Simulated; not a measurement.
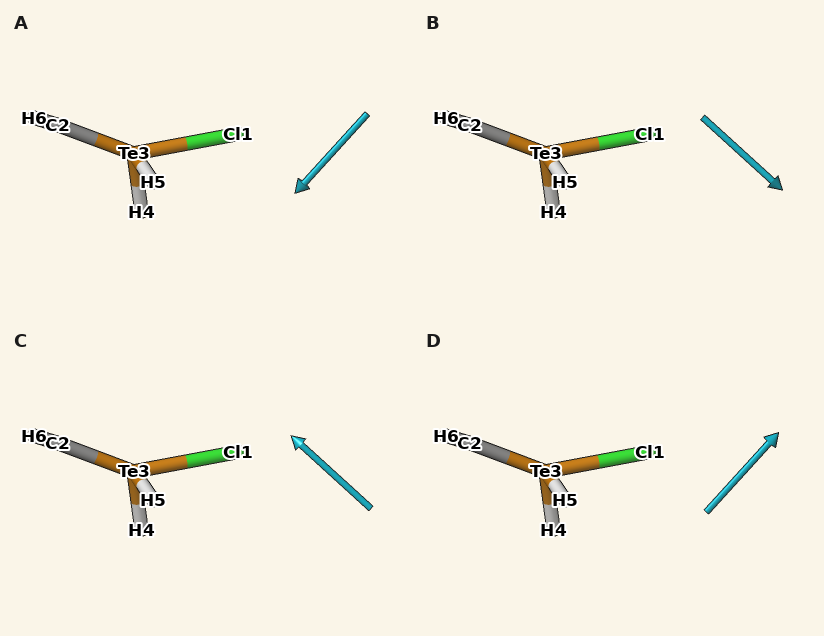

The same molecule four times, each with an arrow. The computed structure is the end point of a PBE0-D4/def2-TZVP optimisation. No frequency run is at hand to confirm it as a minimum. Level of theory: RKS PBE0-D4/def2-TZVP, core potentials on Te.

**Which arrow points along the dipole moment, from the negative to the positive end?**

A. The dipole moment is 3.26 D; it points from the side of Cl1 to the side of H4, H6 (the outermost atoms at the two ends).

Timing: the PBE0-D4/def2-TZVP run behind this (6 atoms in its input) took 33 s on 2 threads of Arm Neoverse V2. The host was shared with other jobs. The program was a development build.
